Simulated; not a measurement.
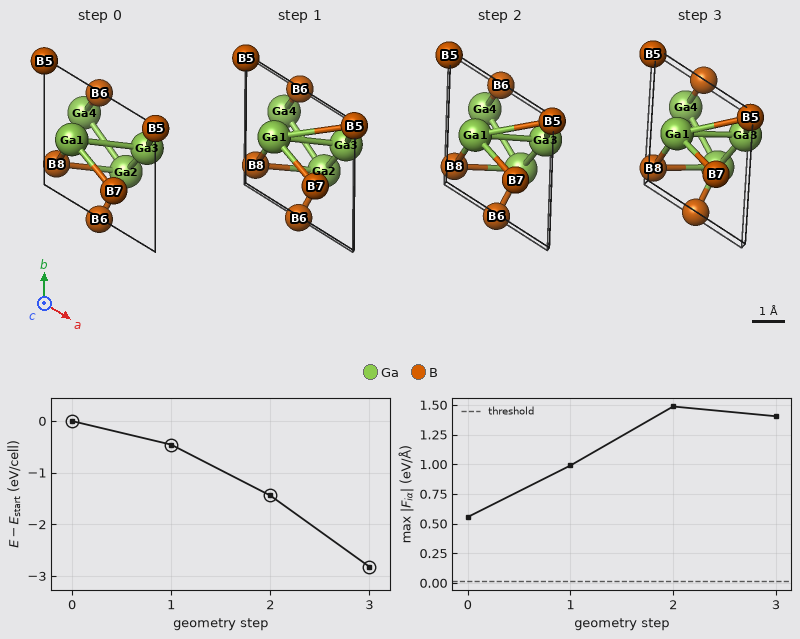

Frames of a relaxation of crystalline GaB (built on the NaTl (B32)_227 type) (coarse preliminary run), marked on the history of the run. Style: ball-and-stick. Shown: the cell of the calculation, reduced to other axes, along the c axis. Lengths and directions refer to the drawn axes.

These are results of an electronic-structure code, DFT PBE, scalar-relativistic, plane waves, PAW, not measurements. Settings: plane-wave cutoff 420 eV; k-point mesh 6 × 6 × 6; occupations gaussian; smearing width 0.1 eV; no spin polarisation; cell and atoms relaxed; force threshold 0.015 eV/Å; at most 120 steps.

Describe the path.

Answer. The run was cut off at its time limit before the relaxation converged, so the last structure is only a point on the way. The largest move relative to the cell is that of B7, 0.52 Å roughly along [1 2 2]. By element the largest moves are B 0.52 Å, Ga 0.18 Å. The volume changes by −1.8 %, with a 4.166 → 3.718 Å (−10.7 %), b 4.183 → 4.354 Å (+4.1 %), c 7.234 → 7.422 Å (+2.6 %), α 104.9° → 102.6°, β 91.8° → 91.6°, γ 119.6° → 118.1°. Near-neighbour distances that change, for instance: B6–B8 2.447 → 1.886 Å, Ga2–B6 2.790 → 2.303 Å, Ga4–B7 2.848 → 2.386 Å, B6–B8 (another image) 2.407 → 1.969 Å. Bond angles that change, for instance: Ga1–B7–Ga1 114.7° → 97.2°, Ga1–B8–Ga2 113.0° → 129.2°, Ga4–Ga2–B8 74.9° → 90.9°. The space group stays P1 (No. 1). After 3 geometry steps the energy has fallen by 2.818 eV per cell of the calculation. Largest force component: 0.56 eV/Å at the start, 1.4 eV/Å at the end. The pressure goes from −0.14 to −1.51 GPa. From step 0 to 1: B7 moves most (0.13 Å), volume −0.4 %, energy −0.456 eV per cell of the calculation. From step 1 to 2: B7 moves most (0.21 Å), volume +0.5 %, energy −0.984 eV per cell of the calculation. From step 2 to 3: B atoms move most (0.18 Å), volume −2.0 %, energy −1.378 eV per cell of the calculation.

| step | E − E(0), meV/atom | largest force component, eV/Å | pressure, GPa | volume, Å³/atom |
| --- | --- | --- | --- | --- |
| 0 | 0.00 | 0.5558 | -0.14 | 13.008 |
| 1 | -57.00 | 0.9902 | -0.71 | 12.958 |
| 2 | -180.06 | 1.4874 | -2.68 | 13.029 |
| 3 | -352.30 | 1.4053 | -1.51 | 12.774 |

Timing: the PBE cell relaxation behind this (8 atoms in its input) was stopped at its time limit after 4.8 min of wall time on one thread of Intel Xeon Platinum 8259CL (Skylake/Cascade Lake), with a peak memory of 0.65 GiB. Command: `dft run input.yaml --threads 1 --pin off --max-ram 2560MiB --backend cpu --events-out ev --progress --plain --runs-dir out`. The host was shared with other jobs. The program was a development build.
